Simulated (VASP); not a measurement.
# From one sheet to two: GaS monolayer, part 5 of 5

What are the lattice, gap and band positions of GaS monolayer, and what does a second sheet change?

VASP 6.6.1, plane waves and PAW; the level of theory is named at each step.

So far. Step 12 (A rigid stacking): Energy at zero smearing: -22.63513 eV.

### Step 13. Relaxing the bilayer

Level of this step: optB86b-vdW; plane waves and PAW (Ga, S) (VASP).

The lowest stacking relaxes at the monolayer's lattice.

The input, INCAR:

```
SYSTEM = GaS
PREC = Normal
ENCUT = 350
EDIFF = 1E-07
NELM = 120
ISMEAR = 0
SIGMA = 0.03
LREAL = .FALSE.
ALGO = Fast
GGA = MK
AGGAC = 0
LUSE_VDW = .TRUE.
PARAM1 = 0.1234
PARAM2 = 1
LASPH = .TRUE.
NBANDS = 26
LORBIT = 11
LWAVE = .FALSE.
LCHARG = .FALSE.
KPAR = 4
IBRION = 2
NSW = 70
ISIF = 2
EDIFFG = -0.004
POTIM = 0.8
MAXMIX = 40
IDIPOL = 3
LDIPOL = .TRUE.
DIPOL = 0.5 0.5 0.5
```

The input, POSCAR:

```
GaS
1.0
    3.6134940726      0.0000000000      0.0000000000
   -1.8067470363      3.1293776633      0.0000000000
    0.0000000000      0.0000000000     29.4607027624
Ga S
4 4
Direct
    0.3333333300      0.6666666700      0.3261374600
    0.3333333300      0.6666666700      0.4097700200
    0.6666666700      0.3333333300      0.5902299800
    0.6666666700      0.3333333300      0.6738625400
    0.6666666700      0.3333333300      0.2885199300
    0.6666666700      0.3333333300      0.4473875400
    0.0000000000      1.0000000000      0.5526124600
    0.0000000000      1.0000000000      0.7114800700
```

The input, KPOINTS:

```
Automatic mesh
0
Gamma
12 12 1
0 0 0
```

The projector-augmented-wave data sets are Ga and S (PBE family, release 64).

Run with:

```sh
$ mpirun -np 4 vasp_std
```

What it wrote:

```text
[... set-up lines as in an earlier step ...]
 entering main loop
       N       E                     dE             d eps       ncg     rms          rms(c)
[... 5 cycles as in an earlier step ...]
RMM:   6    -0.227398537062E+02    0.92700E+00   -0.15084E+00   988   0.439E+00    0.837E+00
RMM:   7    -0.226965243969E+02    0.43329E-01   -0.14239E+00   988   0.436E+00    0.182E+00
RMM:   8    -0.226358862130E+02    0.60638E-01   -0.21753E-01   988   0.203E+00    0.279E-01
RMM:   9    -0.226362246298E+02   -0.33842E-03   -0.15793E-02   993   0.704E-01    0.107E-01
RMM:  10    -0.226362160827E+02    0.85472E-05   -0.45270E-03  1122   0.312E-01    0.607E-02
RMM:  11    -0.226362017030E+02    0.14380E-04   -0.70089E-04  1156   0.128E-01    0.382E-02
RMM:  12    -0.226360938283E+02    0.10787E-03   -0.14250E-04  1014   0.540E-02    0.943E-03
RMM:  13    -0.226360807070E+02    0.13121E-04   -0.40315E-05  1107   0.257E-02    0.793E-03
RMM:  14    -0.226361119536E+02   -0.31247E-04   -0.20148E-05   988   0.192E-02    0.156E-02
RMM:  15    -0.226361980770E+02   -0.86123E-04   -0.17870E-05   996   0.135E-02    0.604E-03
RMM:  16    -0.226362137435E+02   -0.15666E-04   -0.58218E-06   993   0.750E-03    0.172E-03
RMM:  17    -0.226362521078E+02   -0.38364E-04   -0.16672E-05  1009   0.950E-03    0.261E-03
RMM:  18    -0.226362544864E+02   -0.23786E-05   -0.18349E-06   823   0.443E-03    0.757E-04
RMM:  19    -0.226362562219E+02   -0.17355E-05   -0.37702E-07   756   0.244E-03    0.175E-03
RMM:  20    -0.226362562682E+02   -0.46300E-07   -0.61541E-07   738   0.254E-03
   1 F= -.22636256E+02 E0= -.22636256E+02  d E =-.226363E+02
 curvature:   0.00 expect dE= 0.000E+00 dE for cont linesearch  0.000E+00
 trial: gam= 0.00000 g(F)=  0.584E-04 g(S)=  0.000E+00 ort = 0.000E+00 (trialstep = 0.100E+01)
 search vector abs. value=  0.584E-04
 bond charge predicted
       N       E                     dE             d eps       ncg     rms          rms(c)
DAV:   1    -0.226362733498E+02   -0.17128E-04   -0.90260E-04  1288   0.131E-01    0.152E-02
RMM:   2    -0.226362779680E+02   -0.46182E-05   -0.55443E-05   988   0.358E-02    0.147E-02
RMM:   3    -0.226362734848E+02    0.44831E-05   -0.16298E-05   989   0.181E-02    0.569E-03
RMM:   4    -0.226362793182E+02   -0.58334E-05   -0.30852E-06   996   0.859E-03    0.263E-03
RMM:   5    -0.226362793896E+02   -0.71377E-07   -0.10995E-06   951   0.446E-03    0.611E-04
RMM:   6    -0.226362795157E+02   -0.12614E-06   -0.27078E-07   701   0.256E-03    0.364E-04
RMM:   7    -0.226362795612E+02   -0.45513E-07   -0.72870E-08   648   0.122E-03
   2 F= -.22636280E+02 E0= -.22636280E+02  d E =-.232931E-04
[...]
3 F= -.22636281E+02 E0= -.22636281E+02  d E =-.250635E-04
[...]
4 F= -.22636297E+02 E0= -.22636297E+02  d E =-.155701E-04
 trial-energy change:   -0.000016  1 .order   -0.000018   -0.000026   -0.000010
 step:   1.5936(harm=  1.5936)  dis= 0.00129  next Energy=   -22.636303 (dE=-0.216E-04)
 bond charge predicted
       N       E                     dE             d eps       ncg     rms          rms(c)
DAV:   1    -0.226362946299E+02    0.22150E-05   -0.11834E-03  1092   0.145E-01    0.172E-02
RMM:   2    -0.226362982239E+02   -0.35939E-05   -0.50495E-05   988   0.383E-02    0.493E-03
RMM:   3    -0.226362990280E+02   -0.80418E-06   -0.87259E-06  1025   0.171E-02    0.572E-04
RMM:   4    -0.226362993870E+02   -0.35893E-06   -0.22828E-06  1069   0.771E-03    0.212E-03
RMM:   5    -0.226362995788E+02   -0.19182E-06   -0.25956E-07   717   0.266E-03    0.152E-03
RMM:   6    -0.226362997141E+02   -0.13536E-06   -0.41342E-08   631   0.112E-03    0.144E-03
RMM:   7    -0.226362997584E+02   -0.44225E-07   -0.14783E-08   595   0.732E-04
   5 F= -.22636300E+02 E0= -.22636300E+02  d E =-.184267E-04
 curvature:  -1.19 expect dE=-0.276E-05 dE for cont linesearch -0.609E-08
 trial: gam=-0.04582 g(F)=  0.231E-05 g(S)=  0.000E+00 ort = 0.455E-06 (trialstep = 0.109E+01)
 search vector abs. value=  0.236E-05
 reached required accuracy - stopping structural energy minimisation
```

Elapsed: 4.9 min, on 4 MPI ranks of AMD EPYC 7R43, shared host; peak memory 1.9 GiB.

OUTCAR, selected parts (step 13):

```text
   NELECT =      36.0000    total number of electrons

 dipolmoment           0.000000      0.000000     -0.001003 electrons x Angstroem

 E-fermi :  -1.6597

 k-point     1 :       0.0000    0.0000    0.0000
  band No.  band energies     occupation
    ...
     14      -2.8138      2.00000
     15      -2.7739      2.00000
     16      -2.7739      2.00000
     17      -2.5477      2.00000
     18      -1.8347      2.00000
     19       0.2852      0.00000
     20       0.6900      0.00000
     21       1.5231      0.00000
     22       1.5815      0.00000
     23       3.2775      0.00000
    ...

Total vdW correction in eV:      6.5558810

  Total        0.0577723      0.0577723     -0.0574355      0.0000000      0.0000000      0.0000000
  in kB        0.2778446      0.2778446     -0.2762249      0.0000000      0.0000000      0.0000000
  external PRESSURE =       0.0931547 kB  Pullay stress =       0.0000000 kB

 POSITION                                       TOTAL-FORCE (eV/Angst)
 -----------------------------------------------------------------------------------
     -0.00000      2.08625      9.60732        -0.000000      0.000000      0.000348
     -0.00000      2.08625     12.07387        -0.000000     -0.000000     -0.003422
      1.80675      1.04313     17.38720        -0.000000      0.000000      0.000032
      1.80675      1.04313     19.85358        -0.000000      0.000000     -0.001985
      1.80675      1.04313      8.49854         0.000000     -0.000000      0.001432
      1.80675      1.04313     13.18171         0.000000      0.000000      0.003406
      0.00000      0.00000     16.27850        -0.000000      0.000000     -0.000416
      0.00000      0.00000     20.96209        -0.000000      0.000000      0.000604
 -----------------------------------------------------------------------------------
    total drift:                               -0.000018      0.000009     -0.000018

  FREE ENERGIE OF THE ION-ELECTRON SYSTEM (eV)
  ---------------------------------------------------
  free  energy   TOTEN  =       -22.6362997584 eV

  energy  without entropy=      -22.6362997584  energy(sigma->0) =      -22.63629976

Total vdW correction in eV:      6.5558693

 vacuum level on the upper side and lower side of the slab         3.653         3.671

[... 7 parts as in an earlier step ...]

[... 11 further parts left out ...]
```

CONTCAR:

```
GaS
   1.00000000000000
     3.6134940726000000    0.0000000000000000    0.0000000000000000
    -1.8067470363000000    3.1293776633000001    0.0000000000000000
     0.0000000000000000    0.0000000000000000   29.4607027624000004
  Ga              S
     4     4
Direct
     0.3333333300000021    0.6666666699999979    0.3261062030487408
     0.3333333300000021    0.6666666699999979    0.4098297645017983
     0.6666666699999979    0.3333333300000021    0.5901828107529847
     0.6666666699999979    0.3333333300000021    0.6739002734814398
     0.6666666699999979    0.3333333300000021    0.2884704933743922
     0.6666666699999979    0.3333333300000021    0.4474336184673403
     0.0000000000000000    0.0000000000000000    0.5525496765148634
     0.0000000000000000    0.0000000000000000    0.7115271598584404
```

The run keeps the 6 symmetry operations of its start, so it cannot find a distortion of lower symmetry.

No atom moved by 0.005 Å in the relaxation.

Numbers from this step:

| Quantity | Value |
| --- | --- |
| electronic cycles | 46 |
| Fermi energy | -1.660 eV |
| dipole moment | 0, 0, -0.001003 e·Å |
| gap on the k-mesh | 2.087 eV |
| least direct gap on the k-mesh | 2.120 eV |

The run ended after 5 ionic steps, 0.000 eV below its first step, once the forces on the free atoms met EDIFFG = -0.004.

### Step 14. Levels and bands of the bilayer

The same static run as for one sheet shows what the neighbour does to the levels.

Changes to INCAR since step 13:

```diff
@@ -3,3 +3,3 @@
 ENCUT = 350
-EDIFF = 1E-07
+EDIFF = 1E-06
 NELM = 120
@@ -20,8 +20,2 @@
 KPAR = 4
-IBRION = 2
-NSW = 70
-ISIF = 2
-EDIFFG = -0.004
-POTIM = 0.8
-MAXMIX = 40
 IDIPOL = 3
@@ -29 +23,4 @@
 DIPOL = 0.5 0.5 0.5
+LVHAR = .TRUE.
+LVACPOTAV = .TRUE.
+NEDOS = 1500
```

The input, POSCAR:

```
GaS
1.0
    3.6134940726      0.0000000000      0.0000000000
   -1.8067470363      3.1293776633      0.0000000000
    0.0000000000      0.0000000000     29.4607027624
Ga S
4 4
Direct
    0.3333333300      0.6666666700      0.3261062030
    0.3333333300      0.6666666700      0.4098297645
    0.6666666700      0.3333333300      0.5901828108
    0.6666666700      0.3333333300      0.6739002735
    0.6666666700      0.3333333300      0.2884704934
    0.6666666700      0.3333333300      0.4474336185
    0.0000000000      0.0000000000      0.5525496765
    0.0000000000      0.0000000000      0.7115271599
```

KPOINTS is that of step 13.

The input, KPOINTS_OPT:

```
Line mode
14
Line-mode
Reciprocal
  0.00000000   0.00000000   0.00000000 GAMMA
  0.50000000   0.00000000   0.00000000 M

  0.50000000   0.00000000   0.00000000 M
  0.33333333   0.33333333   0.00000000 K

  0.33333333   0.33333333   0.00000000 K
  0.00000000   0.00000000   0.00000000 GAMMA
```

Run with:

```sh
$ mpirun -np 4 vasp_std
```

What it wrote:

```text
[... set-up lines as in an earlier step ...]
 entering main loop
       N       E                     dE             d eps       ncg     rms          rms(c)
DAV:   1     0.212707430055E+03    0.21271E+03   -0.10345E+04   988   0.773E+02
DAV:   2     0.249128812928E+01   -0.21022E+03   -0.20363E+03  1436   0.171E+02
DAV:   3    -0.228651472008E+02   -0.25356E+02   -0.25134E+02  1272   0.648E+01
DAV:   4    -0.236406411850E+02   -0.77549E+00   -0.77391E+00  1326   0.135E+01
DAV:   5    -0.236664645098E+02   -0.25823E-01   -0.25814E-01  1342   0.242E+00    0.127E+01
RMM:   6    -0.227395156823E+02    0.92695E+00   -0.15099E+00  1017   0.439E+00    0.837E+00
RMM:   7    -0.226966481213E+02    0.42868E-01   -0.14246E+00  1077   0.436E+00    0.182E+00
RMM:   8    -0.226359196869E+02    0.60728E-01   -0.21825E-01  1087   0.203E+00    0.279E-01
RMM:   9    -0.226362731797E+02   -0.35349E-03   -0.15852E-02  1199   0.705E-01    0.108E-01
RMM:  10    -0.226362585038E+02    0.14676E-04   -0.45088E-03  1367   0.312E-01    0.599E-02
RMM:  11    -0.226362425027E+02    0.16001E-04   -0.70960E-04  1422   0.129E-01    0.378E-02
RMM:  12    -0.226361350429E+02    0.10746E-03   -0.13867E-04  1251   0.534E-02    0.977E-03
RMM:  13    -0.226361219122E+02    0.13131E-04   -0.39218E-05  1363   0.252E-02    0.700E-03
RMM:  14    -0.226361600373E+02   -0.38125E-04   -0.19838E-05  1179   0.191E-02    0.151E-02
RMM:  15    -0.226362401233E+02   -0.80086E-04   -0.17789E-05  1123   0.130E-02    0.607E-03
RMM:  16    -0.226362636128E+02   -0.23490E-04   -0.60539E-06  1022   0.754E-03    0.133E-03
RMM:  17    -0.226362935738E+02   -0.29961E-04   -0.14070E-05  1094   0.863E-03    0.217E-03
RMM:  18    -0.226362954611E+02   -0.18873E-05   -0.96773E-07   866   0.361E-03    0.853E-04
RMM:  19    -0.226362969789E+02   -0.15177E-05   -0.30371E-07   738   0.230E-03    0.166E-03
RMM:  20    -0.226362976326E+02   -0.65371E-06   -0.58577E-07   824   0.265E-03
 [... a notice as in an earlier step ...]

   1 F= -.22636298E+02 E0= -.22636298E+02  d E =-.194676E-11
 Start KPOINTS_OPT (optional k-point list driver)
k-point batch [1-19\42]
       N       E                     dE             ncg
DAV:   1    -0.475616628463E+03   -0.11307E+05      988
DAV:   2    -0.426684631555E+04   -0.37912E+04     1448
DAV:   3    -0.473396357717E+04   -0.46712E+03     1218
DAV:   4    -0.474883313283E+04   -0.14870E+02     1388
DAV:   5    -0.474919192434E+04   -0.35879E+00     1302
DAV:   6    -0.474921086378E+04   -0.18939E-01     1528
DAV:   7    -0.474921136484E+04   -0.50106E-03     1348
DAV:   8    -0.474921138901E+04   -0.24164E-04     1106
DAV:   9    -0.474921138980E+04   -0.79853E-06     1012
[...]
k-point batch [39-42\42]
       N       E                     dE             ncg
DAV:   1     0.124265405914E+05   -0.14994E+03      208
DAV:   2     0.116147452159E+05   -0.81180E+03      312
DAV:   3     0.114952093792E+05   -0.11954E+03      260
DAV:   4     0.114913861577E+05   -0.38232E+01      336
DAV:   5     0.114913410300E+05   -0.45128E-01      266
DAV:   6     0.114913383270E+05   -0.27030E-02      352
DAV:   7     0.114913383107E+05   -0.16278E-04      272
DAV:   8     0.114913383101E+05   -0.63903E-06      240
```

The job ended after 2.1 min (4 MPI ranks; peak memory 1.9 GiB).

From OUTCAR (step 14):

```text
   NELECT =      36.0000    total number of electrons

 dipolmoment           0.000000      0.000000     -0.000999 electrons x Angstroem

 E-fermi :  -1.6692

 k-point     1 :       0.0000    0.0000    0.0000
  band No.  band energies     occupation
    ...
     14      -2.8139      2.00000
     15      -2.7740      2.00000
     16      -2.7740      2.00000
     17      -2.5478      2.00000
     18      -1.8348      2.00000
     19       0.2851      0.00000
     20       0.6900      0.00000
     21       1.5230      0.00000
     22       1.5814      0.00000
     23       3.2793      0.00000
    ...

Total vdW correction in eV:      6.5558802

  Total        0.0571546      0.0571546     -0.0575886     -0.0000000      0.0000000      0.0000000
  in kB        0.2748737      0.2748737     -0.2769612     -0.0000000      0.0000000      0.0000000
  external PRESSURE =       0.0909287 kB  Pullay stress =       0.0000000 kB

 POSITION                                       TOTAL-FORCE (eV/Angst)
 -----------------------------------------------------------------------------------
     -0.00000      2.08625      9.60732        -0.000000      0.000000      0.000377
     -0.00000      2.08625     12.07387        -0.000000      0.000000     -0.003448
      1.80675      1.04313     17.38720        -0.000000      0.000000      0.000061
      1.80675      1.04313     19.85358        -0.000000      0.000000     -0.002051
      1.80675      1.04313      8.49854         0.000000      0.000000      0.001752
      1.80675      1.04313     13.18171         0.000000     -0.000000      0.003404
      0.00000      0.00000     16.27850        -0.000000     -0.000000     -0.000410
      0.00000      0.00000     20.96209        -0.000000      0.000000      0.000315
 -----------------------------------------------------------------------------------
    total drift:                               -0.000018      0.000008      0.000060

  FREE ENERGIE OF THE ION-ELECTRON SYSTEM (eV)
  ---------------------------------------------------
  free  energy   TOTEN  =       -22.6362976326 eV

  energy  without entropy=      -22.6362976326  energy(sigma->0) =      -22.63629763

Total vdW correction in eV:      6.5558631

 vacuum level on the upper side and lower side of the slab         4.334         4.350

[... 8 parts as in an earlier step ...]

[... 9 further parts left out ...]
```

Numbers from this step:

| Item | Value |
| --- | --- |
| electronic cycles | 20 |
| Fermi energy | -1.669 eV |
| least gap on mesh and path | 2.086 eV |
| least direct gap on mesh and path | 2.120 eV |
| dipole moment | 0, 0, -9.99e-4 e·Å |
| vacuum levels | 4.334, 4.35 eV |
| ionisation potentials of the upper and lower face | 6.135, 6.151 eV |
| electron affinities of the upper and lower face | 4.049, 4.065 eV |

The electronic bands at the labelled points (eV, zero at the valence-band top; v1 is the highest filled band, c1 the lowest empty one):

| point | v4 | v3 | v2 | v1 | c1 | c2 | c3 | c4 |
| --- | --- | --- | --- | --- | --- | --- | --- | --- |
| Γ | -0.97 | -0.97 | -0.75 | -0.03 | 2.09 | 2.49 | 3.32 | 3.38 |
| M | -2.09 | -2.04 | -1.52 | -1.40 | 2.09 | 2.17 | 2.45 | 2.57 |
| K | -1.91 | -1.84 | -1.63 | -1.53 | 2.36 | 2.42 | 3.45 | 3.46 |
| Γ | -0.97 | -0.97 | -0.75 | -0.03 | 2.09 | 2.49 | 3.32 | 3.38 |

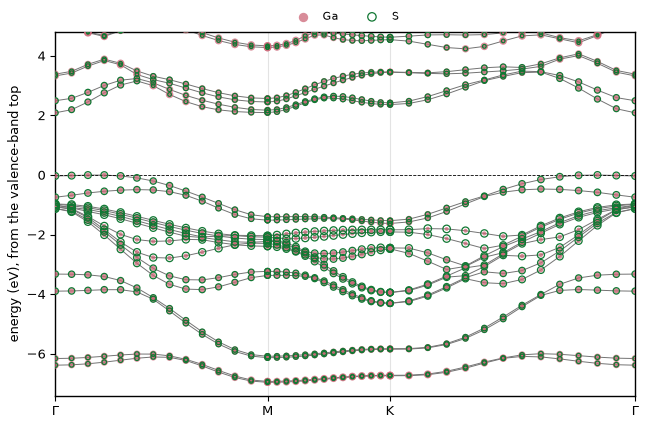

Electronic bands along the path; dots are coloured as in the legend, and their area grows with the weight.

The planar average of the electrostatic potential oscillates, so the rows of the table below give means over windows of 2 Å about each position, cut where the curve ends. Its maxima inside the range that stand out by 2 % of the span (Å: eV): 9.7: -1.17, 10.8: 2.60, 12.0: -1.18, 14.7: 5.32, 17.5: -1.19, 18.6: 2.58, 19.8: -1.18. Its minima: 8.6: -11.3, 10.0: -1.73, 11.7: -1.74, 13.0: -11.4, 16.4: -11.4, 17.8: -1.75, 19.5: -1.75, 20.8: -11.4.

Zero at the Fermi level. Planar average of the electrostatic potential against height; means over each step:

| height (Å) | planar average of the electrostatic potential (eV) |
| --- | --- |
| 0 | 6.02 |
| 2 | 6.02 |
| 4 | 6.02 |
| 6 | 5.95 |
| 8 | -2.98 |
| 10 | -1.19 |
| 12 | -3.21 |
| 14 | -0.559 |
| 16 | -4.34 |
| 18 | -0.320 |
| 20 | -4.60 |
| 22 | 1.41 |
| 24 | 5.99 |
| 26 | 6.00 |
| 28 | 6.00 |

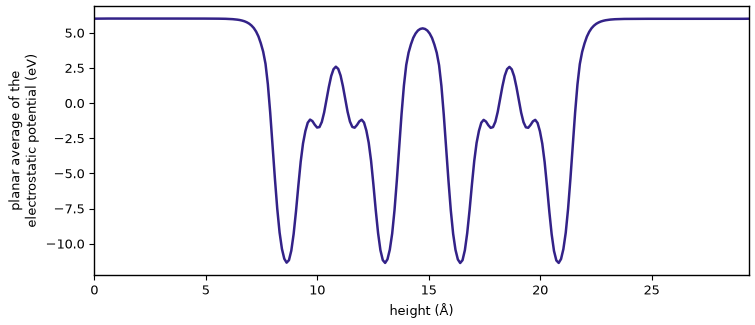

Planar average of the electrostatic potential, plotted against height.

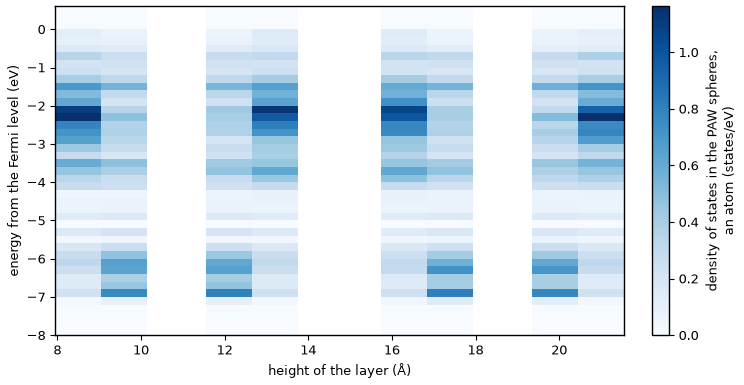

Density of states in the PAW spheres, an atom over height of the layer and energy from the Fermi level.

The map of layer states is cut here 0.5 eV above the Fermi level, so it leaves out the states above that.

The vacuum level lies 6.14 eV above the highest filled level at the upper face; both faces agree, as the slab has next to no dipole.

The program found no field-free point at its default tolerance, but its printed level agrees with the flat part of the planar average.

### Step 15. Derived quantities

This step: monolayer and bilayer, optB86b-vdW; plane waves and PAW + nonlocal (VASP 6.6.1).

No new run; the numbers come from the runs before.

This step gave:

```
polarisability per area of the slab or monolayer : 0.5076 Å
gap with spin orbit                              : 2.525 eV
binding energy                                   : -19.83 meV/Å²
interlayer gap                                   : 3.097 Å
bilayer gap                                      : 2.086 eV
bilayer level below vacuum                       : 6.135 eV
lattice a                                        : 3.613 Å
lattice b                                        : 3.613 Å
thickness                                        : 4.680 Å
monolayer gap                                    : 2.527 eV
ionisation potential at the upper face           : 6.459 eV
```

VASP counts both for electrons: a positive EFIELD is a field along -c, and a positive dipole, in electrons times A, points along -c. Field, by row:

| EFIELD (eV/Å) | dipole along z of the monolayer (e Å) | energy change of the monolayer (eV) |
| --- | --- | --- |
| -0.1 | -0.03986 | -0.002 |
| 0 | 0 | 0 |
| 0.1 | 0.03986 | -0.002 |

Rigid sheets, 3.1 Å apart. Stackings, by row:

| stacking | energy above the lowest (meV/Å²) |
| --- | --- |
| same orientation, shift 0.33 0.67 | 0 |
| turned by 180 degrees, shift 0.67 0.33 | 0.09921 |
| turned by 180 degrees, shift 0.00 0.00 | 0.1299 |
| turned by 180 degrees, shift 0.33 0.67 | 16.17 |
| same orientation, shift 0.00 0.00 | 16.41 |

The polarisability is the slope of the dipole against the field, as a volume for each unit of area.

### Step 16. Summary of results

- lattice a: 3.61 Å
- monolayer gap: 2.53 eV
- gap with spin orbit: 2.52 eV
- binding energy: -19.8 meV/Å²
- interlayer gap: 3.10 Å
- bilayer gap: 2.09 eV
- polarisability per area of the slab or monolayer: 0.508 Å

The monolayer relaxes to a = 3.613 Å and has a gap of 2.53 eV. The ionisation potential is 6.46 eV at both faces. Of 5 rigid stackings the lowest has the upper sheet in the same orientation and shifted by (0.33, 0.67) in cell vectors, and the highest lies 16.4 meV/Å² above it. Relaxed, the sheets lie 3.10 Å apart and bind by 19.8 meV/Å². The next stacking lies close, and only the lowest was relaxed, so the order could change. The second sheet narrows the gap, to 2.09 eV. All runs are without spin polarisation. The bilayer keeps the monolayer's lattice, and only high-symmetry stackings were tried. Semilocal gaps are too small. Levels against the vacuum, binding and the bilayer's gap are without spin-orbit coupling.

[Lines on the potential files, build, host, timing and source positions are cut from VASP's logs without a mark.]

[Logs are printed without paths, hosts, clocks, repeated set-up lines and the standing remarks that a program may print on its own settings, such as how far it seeks lower states.]

[Hosts, paths, dates, database ids (printed as entryN), source tags and the programs' standing remarks are cut or masked in the printed files.]

[Runs that stopped without an error message from VASP are left out.]

[In band tables of VASP the shares of atoms and orbitals are scaled to a sum of 1 inside the atoms' spheres.]
